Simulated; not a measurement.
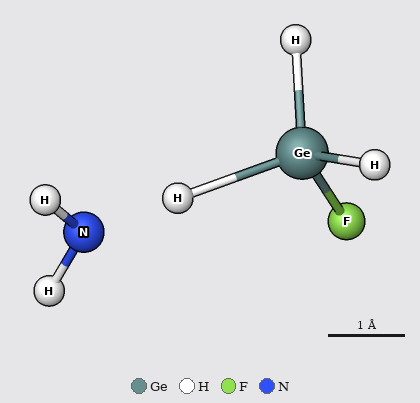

Fig. 1: The input geometry (ball-and-stick view, seen at a tilt). Sticks mark near contacts. Bond lengths as drawn: F–Ge 1.68 Å, Ge–H 1.55 to 1.80 Å and H–N 1.06 Å.

## GeNH₅F: geometry relaxation

- system: GeNH₅F, multiplicity 2
- method: UKS PBE0-D4/def2-mTZVP

The input holds or restrains some coordinates. It belongs to a series of runs on one base structure; here: pulled along the bonds that form and break, towards end B.

## Input
```yaml
crystal:
  periodic: [false, false, false]
  atoms:
    - { symbol: Ge, position_ang: [0.0, 0.0, 0.0] }
    - { symbol: H, position_ang: [0.0, 0.0, 1.8] }
    - { symbol: H, position_ang: [1.4616, 0.0, -0.5162] }
    - { symbol: H, position_ang: [-0.73, 1.2648, -0.5162] }
    - { symbol: F, position_ang: [-0.7913, -1.3709, -0.5594] }
    - { symbol: "N", position_ang: [0.0, 0.0, 3.16] }
    - { symbol: H, position_ang: [-0.496, -0.7725, 3.69] }
    - { symbol: H, position_ang: [0.496, 0.7725, 3.69] }
magnetization:
  spin_polarized: true
  initial_magnetization: 1
basis:
  gaussian: { orbitals: def2-mTZVP }
hamiltonian:
  xc: pbe0
  dispersion: d4
relax:
  f_tol: 0.15
  max_steps: 25
  restrain:
    - { distance: [1, 5], at: 1.06, k: 30.0 }
    - { distance: [0, 1], at: 2.75, k: 30.0 }
```

Hardware: 4 threads of AMD EPYC (Zen 3), 32 GiB of memory available, shared host.

Launched with:
```bash
dft run input.yaml --threads 4 --pin off --max-ram 5120MiB --backend cpu --events-out ev --progress --plain --runs-dir out
```

## Output
```
The last accepted step is kept in [file] (removed where the run ends without a failure and the disk answers)
Engine: dft, x86_64-unknown-linux-gnu
Functional definition: PBE0
  parameter a = 0.25
  parameter kappa = 0.804
  parameter beta = 0.06672455060314922
  exchange = (1 - a)*pbe_x(kappa = kappa, mu = beta*pi^2/3) + a*exact_x
  correlation = pbe_c(beta = beta)
874 factors; integrals over basis functions are off by at most 6.9e-4 eV
mean field evaluation 1: about -60785.9853 eV, gradient 4.7e1 eV
mean field evaluation 2: about -60736.1975 eV, gradient 9.0e1 eV
mean field evaluation 4: about -60793.6318 eV, gradient 1.0e1 eV
mean field evaluation 8: about -60794.0676 eV, gradient 4.8e-1 eV
mean field evaluation 16: about -60794.0697 eV, gradient 8.3e-4 eV
mean field evaluation 32: about -60793.9526 eV, gradient 7.2e-1 eV
mean field -60794.06974296 eV, -2234.1408553532 hartree, gradient 6.5e-6 eV, S^2 0.756532; 2 other end points of the search recorded, 0 dependent functions left out
the calculation of the forces begins
reference -60794.06977124 eV, -2234.1408563925 hartree; 27, 26 occupied and 62, 63 virtual orbitals, 874 factors
relax step   1: F+E_penalty+E_count = -60794.14699732 eV  Δ(F+E_penalty+E_count) = +0.000e0 eV  max|allowed force component| = 3.295e0 eV/Å  E_restraint = 14.88750000 eV  max|allowed force component, restraints' pulls added| = 4.080e1 eV/Å  Δτ_max = 0.0000 Å  (62 SCF iters, accepted)
  distance H 1 - N 5 = 1.3600 Å
  distance Ge 0 - H 1 = 1.8000 Å
these checks for a lower state are left out or cut short: starts, cluster_reference, orbital_swaps, neighbouring_geometries, increment
874 factors; integrals over basis functions are off by at most 7.1e-4 eV
mean field -60794.86079044 eV, -2234.1699258120 hartree, gradient 2.7e-5 eV, S^2 0.752078; 0 other end points of the search recorded, 0 dependent functions left out
[... from here on the field's lines of each further geometry are left out, up to the last ...]
relax step   2: F+E_penalty+E_count = -60794.93753795 eV  Δ(F+E_penalty+E_count) = -7.905e-1 eV  max|allowed force component| = 3.994e0 eV/Å  E_restraint = 5.65969942 eV  max|allowed force component, restraints' pulls added| = 2.517e1 eV/Å  Δτ_max = 0.1949 Å  (33 SCF iters, accepted)
relax step   3: F+E_penalty+E_count = -60795.26618497 eV  Δ(F+E_penalty+E_count) = -3.286e-1 eV  max|allowed force component| = 2.818e0 eV/Å  E_restraint = 1.28567656 eV  max|allowed force component, restraints' pulls added| = 6.479e0 eV/Å  Δτ_max = 0.1949 Å  (31 SCF iters, accepted)
relax step   4: F+E_penalty+E_count = -60795.53946224 eV  Δ(F+E_penalty+E_count) = -2.733e-1 eV  max|allowed force component| = 1.820e0 eV/Å  E_restraint = 0.04124446 eV  max|allowed force component, restraints' pulls added| = 1.129e0 eV/Å  Δτ_max = 0.1914 Å  (33 SCF iters, accepted)
relax step   5: F+E_penalty+E_count = -60795.73277415 eV  Δ(F+E_penalty+E_count) = -1.933e-1 eV  max|allowed force component| = 8.584e-1 eV/Å  E_restraint = 0.02591444 eV  max|allowed force component, restraints' pulls added| = 5.524e-1 eV/Å  Δτ_max = 0.1947 Å  (31 SCF iters, accepted)
relax step   6: F+E_penalty+E_count = -60795.84988256 eV  Δ(F+E_penalty+E_count) = -1.171e-1 eV  max|allowed force component| = 1.990e0 eV/Å  E_restraint = 0.00076050 eV  max|allowed force component, restraints' pulls added| = 1.785e0 eV/Å  Δτ_max = 0.1950 Å  (31 SCF iters, accepted)
relax step   7: F+E_penalty+E_count = -60795.98089995 eV  Δ(F+E_penalty+E_count) = -1.310e-1 eV  max|allowed force component| = 9.291e-1 eV/Å  E_restraint = 0.00630835 eV  max|allowed force component, restraints' pulls added| = 2.869e-1 eV/Å  Δτ_max = 0.1604 Å  (30 SCF iters, accepted)
relax step   8: F+E_penalty+E_count = -60795.99174992 eV  Δ(F+E_penalty+E_count) = -1.085e-2 eV  max|allowed force component| = 8.169e-1 eV/Å  E_restraint = 0.00681514 eV  max|allowed force component, restraints' pulls added| = 2.495e-1 eV/Å  Δτ_max = 0.2000 Å  (31 SCF iters, accepted)
relax step   9: F+E_penalty+E_count = -60795.99674170 eV  Δ(F+E_penalty+E_count) = -4.992e-3 eV  max|allowed force component| = 7.290e-1 eV/Å  E_restraint = 0.00866134 eV  max|allowed force component, restraints' pulls added| = 9.983e-2 eV/Å  Δτ_max = 0.0675 Å  (32 SCF iters, accepted)
relax step  10: F+E_penalty+E_count = -60795.97562391 eV  Δ(F+E_penalty+E_count) = +2.112e-2 eV  max|allowed force component| = 1.126e0 eV/Å  E_restraint = 0.00267952 eV  max|allowed force component, restraints' pulls added| = 9.511e-1 eV/Å  Δτ_max = 0.1951 Å  (32 SCF iters, rejected (line search))
relax step  11: F+E_penalty+E_count = -60796.00134268 eV  Δ(F+E_penalty+E_count) = -4.601e-3 eV  max|allowed force component| = 6.900e-1 eV/Å  E_restraint = 0.00915953 eV  max|allowed force component, restraints' pulls added| = 1.439e-1 eV/Å  Δτ_max = 0.0932 Å  (31 SCF iters, accepted)
relax step  12: F+E_penalty+E_count = -60796.00030284 eV  Δ(F+E_penalty+E_count) = +1.040e-3 eV  max|allowed force component| = 8.502e-1 eV/Å  E_restraint = 0.00618177 eV  max|allowed force component, restraints' pulls added| = 4.458e-1 eV/Å  Δτ_max = 0.0997 Å  (30 SCF iters, accepted)
relax step  13: F+E_penalty+E_count = -60796.00521171 eV  Δ(F+E_penalty+E_count) = -4.909e-3 eV  max|allowed force component| = 9.346e-1 eV/Å  E_restraint = 0.00365191 eV  max|allowed force component, restraints' pulls added| = 6.668e-1 eV/Å  Δτ_max = 0.1461 Å  (31 SCF iters, accepted)
relax step  14: F+E_penalty+E_count = -60796.02848855 eV  Δ(F+E_penalty+E_count) = -2.328e-2 eV  max|allowed force component| = 8.025e-1 eV/Å  E_restraint = 0.00610600 eV  max|allowed force component, restraints' pulls added| = 3.890e-1 eV/Å  Δτ_max = 0.1108 Å  (31 SCF iters, accepted)
relax step  15: F+E_penalty+E_count = -60796.04984852 eV  Δ(F+E_penalty+E_count) = -2.136e-2 eV  max|allowed force component| = 8.079e-1 eV/Å  E_restraint = 0.00658529 eV  max|allowed force component, restraints' pulls added| = 3.750e-1 eV/Å  Δτ_max = 0.1999 Å  (31 SCF iters, accepted)
relax step  16: F+E_penalty+E_count = -60796.08506248 eV  Δ(F+E_penalty+E_count) = -3.521e-2 eV  max|allowed force component| = 1.301e0 eV/Å  E_restraint = 0.00364454 eV  max|allowed force component, restraints' pulls added| = 1.202e0 eV/Å  Δτ_max = 0.1959 Å  (31 SCF iters, accepted)
relax step  17: F+E_penalty+E_count = -60796.16584323 eV  Δ(F+E_penalty+E_count) = -8.078e-2 eV  max|allowed force component| = 1.405e0 eV/Å  E_restraint = 0.00161242 eV  max|allowed force component, restraints' pulls added| = 1.407e0 eV/Å  Δτ_max = 0.1944 Å  (31 SCF iters, accepted)
relax step  18: F+E_penalty+E_count = -60796.22823673 eV  Δ(F+E_penalty+E_count) = -6.239e-2 eV  max|allowed force component| = 1.360e0 eV/Å  E_restraint = 0.00085048 eV  max|allowed force component, restraints' pulls added| = 1.186e0 eV/Å  Δτ_max = 0.1973 Å  (31 SCF iters, accepted)
relax step  19: F+E_penalty+E_count = -60796.29943032 eV  Δ(F+E_penalty+E_count) = -7.119e-2 eV  max|allowed force component| = 9.519e-1 eV/Å  E_restraint = 0.00627548 eV  max|allowed force component, restraints' pulls added| = 4.319e-1 eV/Å  Δτ_max = 0.1594 Å  (31 SCF iters, accepted)
relax step  20: F+E_penalty+E_count = -60796.35637457 eV  Δ(F+E_penalty+E_count) = -5.694e-2 eV  max|allowed force component| = 9.817e-1 eV/Å  E_restraint = 0.00781011 eV  max|allowed force component, restraints' pulls added| = 5.163e-1 eV/Å  Δτ_max = 0.1939 Å  (30 SCF iters, accepted)
relax step  21: F+E_penalty+E_count = -60796.37259248 eV  Δ(F+E_penalty+E_count) = -1.622e-2 eV  max|allowed force component| = 8.821e-1 eV/Å  E_restraint = 0.00986034 eV  max|allowed force component, restraints' pulls added| = 4.652e-1 eV/Å  Δτ_max = 0.1638 Å  (30 SCF iters, accepted)
relax step  22: F+E_penalty+E_count = -60796.38109683 eV  Δ(F+E_penalty+E_count) = -8.504e-3 eV  max|allowed force component| = 7.289e-1 eV/Å  E_restraint = 0.01219536 eV  max|allowed force component, restraints' pulls added| = 2.506e-1 eV/Å  Δτ_max = 0.0453 Å  (32 SCF iters, accepted)
the calculation of the forces begins
reference -60796.29788316 eV, -2234.2227379952 hartree; 27, 26 occupied and 62, 63 virtual orbitals, 874 factors
relax step  23: F+E_penalty+E_count = -60796.38539911 eV  Δ(F+E_penalty+E_count) = -4.302e-3 eV  max|allowed force component| = 7.365e-1 eV/Å  E_restraint = 0.01285367 eV  max|allowed force component, restraints' pulls added| = 3.639e-2 eV/Å  Δτ_max = 0.0653 Å  (31 SCF iters, accepted)
  distance H 1 - N 5 = 1.0322 Å
  distance Ge 0 - H 1 = 2.7593 Å
874 factors; integrals over basis functions are off by at most 9.6e-4 eV
mean field evaluation 192: about -60796.2979 eV, gradient 2.2e-5 eV
```

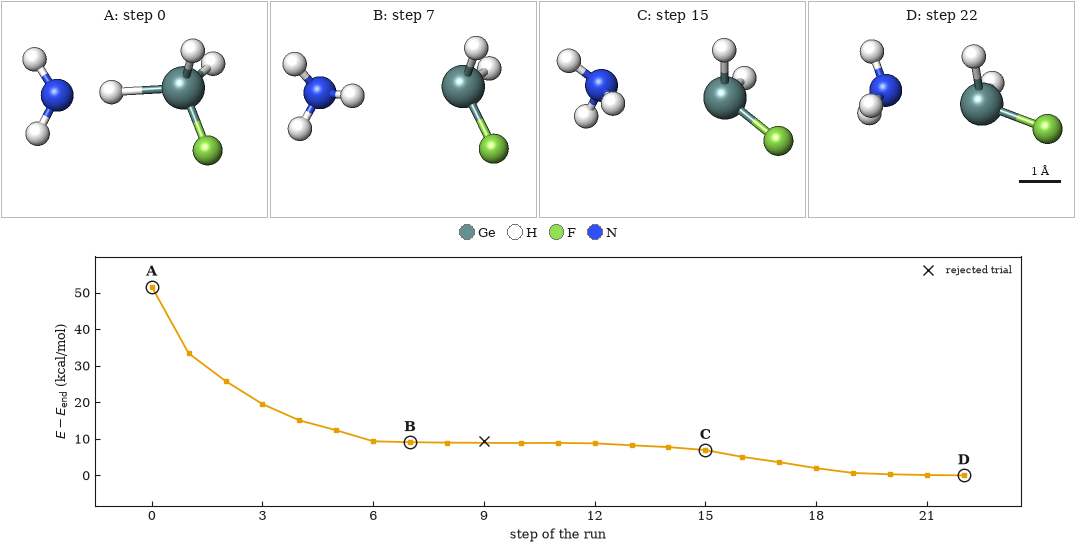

Fig. 2: Frames of the restrained relaxation (ball-and-stick view, seen at a tilt) above the curves, on which the letters mark them (the first geometry is step 0 here and step 1 in the log).

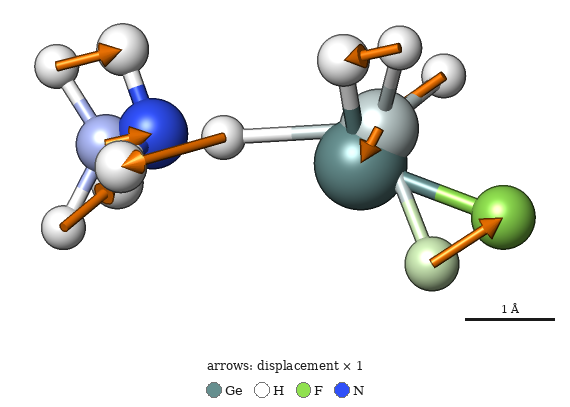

Fig. 3: Start (faint) and end (solid) with the displacements as orange arrows, at true length (ball-and-stick view, seen at a tilt). The two geometries are laid on each other by the best rigid fit. The largest move after the best rigid fit is that of H2, 1.43 Å. By element the largest moves are H 1.43 Å, F 0.97 Å, N 0.56 Å, Ge 0.45 Å. Among the contacts that change: Ge1–H2 1.800 → 2.759 Å, H2–N6 1.360 → 1.032 Å, Ge1–F5 1.679 → 1.792 Å, N6–H7 1.060 → 1.015 Å. New bonds form: H2–N6 (1.36 → 1.03 Å). Among the angles that change: H7–N6–H8 120.0° → 108.2°, H3–Ge1–F5 109.5° → 101.5°, H3–Ge1–H4 109.5° → 111.7°. The energy falls by 51.6 kcal/mol in 22 geometry steps. Largest force component: 3.3 eV/Å at the start, 0.74 eV/Å at the end. The line search rejected the trial step at point 9 (counted from 0) and went back. (Atoms are counted from 1 in the order of the input.)

```
mean field -60796.29785703 eV, -2234.2227370352 hartree, gradient 2.2e-5 eV, S^2 0.751470; 1 other end points of the search recorded, 0 dependent functions left out
the calculation of the forces begins
reference -60796.29788316 eV, -2234.2227379952 hartree; 27, 26 occupied and 62, 63 virtual orbitals, 874 factors
Total energy: -60796.38542523 eV, -2234.2259551072 hartree
Atom 0 at    -0.219875    -0.297933     0.233728 Å, force    -0.083185     0.060399    -0.245150 eV/Å
Atom 1 at     0.556123    -0.809333     2.831811 Å, force    -0.340369     0.680504     0.073099 eV/Å
Atom 2 at     1.305130    -0.010445     0.204741 Å, force     0.008416    -0.006560    -0.003184 eV/Å
Atom 3 at    -1.049637     1.011230     0.200516 Å, force     0.001989    -0.008391    -0.006793 eV/Å
Atom 4 at    -0.491565    -0.955225    -1.410782 Å, force    -0.002846     0.005936    -0.005017 eV/Å
Atom 5 at     0.042518     0.058614     2.611798 Å, force     0.425752    -0.736546     0.187387 eV/Å
Atom 6 at    -0.813309     0.053904     3.157279 Å, force    -0.000012     0.008698     0.001010 eV/Å
Atom 7 at     0.610914     0.843088     2.919109 Å, force    -0.009746    -0.004041    -0.001353 eV/Å
Dipole moment:     0.172996     0.231067     1.333238 e Å
```

## Trajectory as extended XYZ (Å, eV, eV/Å), 13 of the 23 frames kept, from step=1 to step=23
```
8
Properties=species:S:1:pos:R:3:forces:R:3 step=1 energy=-60794.14700
Ge    0.0000    0.0000    0.0000    1.1648   1.9845   0.4593
H     0.0000    0.0000    1.8000   -0.0405  -0.0706   3.2952
H     1.4616    0.0000   -0.5162   -0.0845  -0.1847   0.0307
H    -0.7300    1.2648   -0.5162   -0.1273  -0.1518   0.0234
F    -0.7913   -1.3709   -0.5594   -0.9224  -1.5966  -0.6903
N     0.0000    0.0000    3.1600    0.0060   0.0297  -0.5804
H    -0.4960   -0.7725    3.6900    0.9682   1.5003  -1.2812
H     0.4960    0.7725    3.6900   -0.9642  -1.5109  -1.2569
8
Properties=species:S:1:pos:R:3:forces:R:3 step=3 energy=-60795.26619
Ge    0.0191    0.0324   -0.2812    0.4994   0.8527   1.8808
H    -0.0028   -0.0048    2.1898    0.0042   0.0014  -1.6771
H     1.4846   -0.0057   -0.5379    0.7406  -0.2089  -0.7137
H    -0.7466    1.2822   -0.5380   -0.5551   0.5435  -0.7160
F    -0.8141   -1.4104   -0.5847   -0.6822  -1.1815  -0.7830
N    -0.0001   -0.0001    3.1601    0.0047   0.0142   2.8180
H    -0.4768   -0.7426    3.6701    0.4321   0.6711  -0.3919
H     0.4770    0.7429    3.6700   -0.4436  -0.6925  -0.4170
8
Properties=species:S:1:pos:R:3:forces:R:3 step=5 energy=-60795.73277
Ge    0.0219    0.0376   -0.3157   -0.0769  -0.1261  -0.1863
H    -0.0054   -0.0260    2.4240    0.0453   0.0143   0.8584
H     1.4751   -0.0331   -0.8539   -0.0264  -0.0167   0.0094
H    -0.7658    1.2608   -0.8542    0.0003  -0.0333   0.0118
F    -0.7961   -1.3791   -0.9560    0.1030   0.1767   0.0677
N    -0.0119    0.0127    3.4428   -0.1288   0.0359  -0.6609
H    -0.4641   -0.7300    3.9502    0.2426   0.2896  -0.0512
H     0.4866    0.7510    3.9110   -0.1591  -0.3405  -0.0488
8
Properties=species:S:1:pos:R:3:forces:R:3 step=7 energy=-60795.98090
Ge    0.0189    0.0316   -0.2976    0.0111  -0.0154  -0.0847
H     0.0568   -0.0716    2.4538   -0.2007   0.1836   0.9291
H     1.4718    0.0018   -0.8381    0.0126   0.0049  -0.0069
H    -0.8043    1.2322   -0.8189   -0.0182   0.0252   0.0041
F    -0.7517   -1.3924   -0.9586   -0.0023  -0.0173  -0.0049
N    -0.2216    0.1933    3.4200    0.4086  -0.3160  -0.3797
H    -0.4419   -0.6771    3.9120    0.0739   0.2869  -0.2343
H     0.6123    0.5760    3.8756   -0.2850  -0.1519  -0.2227
8
Properties=species:S:1:pos:R:3:forces:R:3 step=8 energy=-60795.99175
Ge    0.0344   -0.0029   -0.2818   -0.0543   0.0189  -0.0577
H     0.1301   -0.1661    2.4652   -0.2467   0.3253   0.8169
H     1.4651    0.0540   -0.8734    0.0248   0.0182  -0.0312
H    -0.8542    1.2035   -0.6791    0.0282  -0.0386   0.0056
F    -0.7125   -1.4100   -1.0068   -0.0013   0.0023  -0.0166
N    -0.1876    0.2353    3.3694    0.2119  -0.3356  -0.7981
H    -0.5852   -0.5392    3.8905   -0.0316  -0.0088   0.0346
H     0.6500    0.5194    3.8643    0.0690   0.0183   0.0464
8
Properties=species:S:1:pos:R:3:forces:R:3 step=10 energy=-60795.97562 accepted=F
Ge    0.0280   -0.0778   -0.2558   -0.0488   0.0160  -0.2216
H     0.2632   -0.2545    2.4855   -0.5406   0.4760   1.0819
H     1.4461    0.1113   -0.8747   -0.0935   0.0003   0.0413
H    -0.9108    1.1415   -0.4894    0.0762  -0.1311   0.0212
F    -0.6842   -1.4170   -1.1437    0.0528   0.1254   0.0632
N    -0.1227    0.2828    3.2992   -0.1379  -1.1258  -0.3866
H    -0.7516   -0.3643    3.8238    0.7475   0.6476  -0.6451
H     0.6723    0.4720    3.9032   -0.0557  -0.0084   0.0457
8
Properties=species:S:1:pos:R:3:forces:R:3 step=12 energy=-60796.00030
Ge    0.0253   -0.0849   -0.2507   -0.0255   0.0119  -0.2341
H     0.2316   -0.2629    2.4903   -0.3018   0.4100   0.8502
H     1.4423    0.1149   -0.8608   -0.0336  -0.0018   0.0479
H    -0.9086    1.1298   -0.4909    0.0175  -0.0511   0.0405
F    -0.6771   -1.4066   -1.1675    0.0269   0.0523   0.0484
N    -0.1212    0.2833    3.3022   -0.0295  -0.7577  -0.4218
H    -0.7342   -0.3519    3.8313    0.3545   0.3547  -0.3217
H     0.6823    0.4723    3.8941   -0.0084  -0.0183  -0.0093
8
Properties=species:S:1:pos:R:3:forces:R:3 step=14 energy=-60796.02849
Ge   -0.0186   -0.1218   -0.1914   -0.0544   0.0080  -0.1066
H     0.3027   -0.4383    2.5248   -0.3569   0.5597   0.7324
H     1.4267    0.1481   -0.6959   -0.0276   0.0338   0.0206
H    -0.9733    1.0866   -0.3664    0.0398  -0.0409   0.0043
F    -0.6415   -1.3711   -1.2560    0.0060   0.0190  -0.0189
N    -0.0638    0.2826    3.1788    0.1825  -0.8025  -0.3283
H    -0.7907   -0.1807    3.7342    0.2750   0.1932  -0.2671
H     0.6989    0.4886    3.8201   -0.0643   0.0298  -0.0362
8
Properties=species:S:1:pos:R:3:forces:R:3 step=16 energy=-60796.08506
Ge   -0.1627   -0.1863   -0.0739    0.0059  -0.0909  -0.4441
H     0.4410   -0.6257    2.5884   -0.5571   1.1899   0.9029
H     1.3477    0.1371   -0.3108   -0.1219  -0.0544   0.1078
H    -1.0490    1.0601   -0.3107   -0.0459  -0.0073   0.0613
F    -0.5839   -1.2831   -1.4073    0.0941   0.2159   0.2587
N     0.0406    0.2561    3.0095    0.3755  -1.3012  -0.1772
H    -0.7986   -0.0309    3.5293    0.3518   0.0933  -0.3822
H     0.7051    0.5665    3.7236   -0.1024  -0.0453  -0.3272
8
Properties=species:S:1:pos:R:3:forces:R:3 step=17 energy=-60796.16584
Ge   -0.1934   -0.1835    0.0177    0.0158  -0.1339  -0.1690
H     0.4641   -0.7524    2.6374   -0.5507   1.4055   0.6565
H     1.3321    0.1287   -0.1172   -0.1892   0.0131   0.0408
H    -1.1023    1.0516   -0.1995    0.0480   0.0255   0.0254
F    -0.5419   -1.2263   -1.3795    0.0631   0.1641   0.1115
N     0.0757    0.2058    2.8606    0.3714  -1.3579   0.2043
H    -0.8007    0.0432    3.3746    0.3601   0.0105  -0.4148
H     0.7066    0.6268    3.5540   -0.1186  -0.1269  -0.4547
8
Properties=species:S:1:pos:R:3:forces:R:3 step=19 energy=-60796.29943
Ge   -0.1854   -0.1872    0.1636   -0.0585   0.0203   0.2221
H     0.4647   -0.8679    2.7521   -0.3700   0.9519   0.1900
H     1.3084    0.1845    0.0005    0.0923  -0.0013   0.0557
H    -1.0575    1.0727   -0.0365   -0.0764   0.0820   0.0485
F    -0.5211   -1.1751   -1.2615   -0.0550  -0.1327  -0.4218
N     0.0609    0.0890    2.6984    0.4892  -0.7602   0.2634
H    -0.8165    0.0658    3.2165    0.0679  -0.0351  -0.1572
H     0.6868    0.7122    3.2152   -0.0895  -0.1250  -0.2009
8
Properties=species:S:1:pos:R:3:forces:R:3 step=21 energy=-60796.37259
Ge   -0.2063   -0.3175    0.2289   -0.1134   0.2251  -0.3940
H     0.4988   -0.8394    2.8471   -0.2992   0.8821   0.0347
H     1.3066    0.0348    0.1845   -0.0185  -0.0421   0.0050
H    -1.0876    0.9655    0.2187    0.0395  -0.1022  -0.0086
F    -0.4754   -0.9504   -1.4323    0.0211   0.0186   0.1441
N     0.0504    0.0654    2.6113    0.6987  -0.5434   0.4637
H    -0.8120    0.1132    3.1462   -0.0022   0.0271  -0.0330
H     0.6658    0.8223    2.9437   -0.3261  -0.4652  -0.2119
8
Properties=species:S:1:pos:R:3:forces:R:3 step=23 energy=-60796.38540
Ge   -0.2199   -0.2979    0.2337   -0.0832   0.0604  -0.2452
H     0.5561   -0.8093    2.8318   -0.3404   0.6805   0.0731
H     1.3051   -0.0104    0.2047    0.0084  -0.0066  -0.0032
H    -1.0496    1.0112    0.2005    0.0020  -0.0084  -0.0068
F    -0.4916   -0.9552   -1.4108   -0.0028   0.0059  -0.0050
N     0.0425    0.0586    2.6118    0.4258  -0.7365   0.1874
H    -0.8133    0.0539    3.1573    0.0000   0.0087   0.0010
H     0.6109    0.8431    2.9191   -0.0097  -0.0040  -0.0014
```

## Key numbers

```tsv
quantity	value
outcome	converged under the restraints of the input
total energy	−60796.3854 eV
mean-field energy	−60796.2979 eV
⟨S²⟩	0.751
largest force (length of the vector) at the end, held atoms and coordinates included	0.871 eV/Å
wall time	70 s (CPU time 4.1 min)
peak memory	0.25 GiB
```
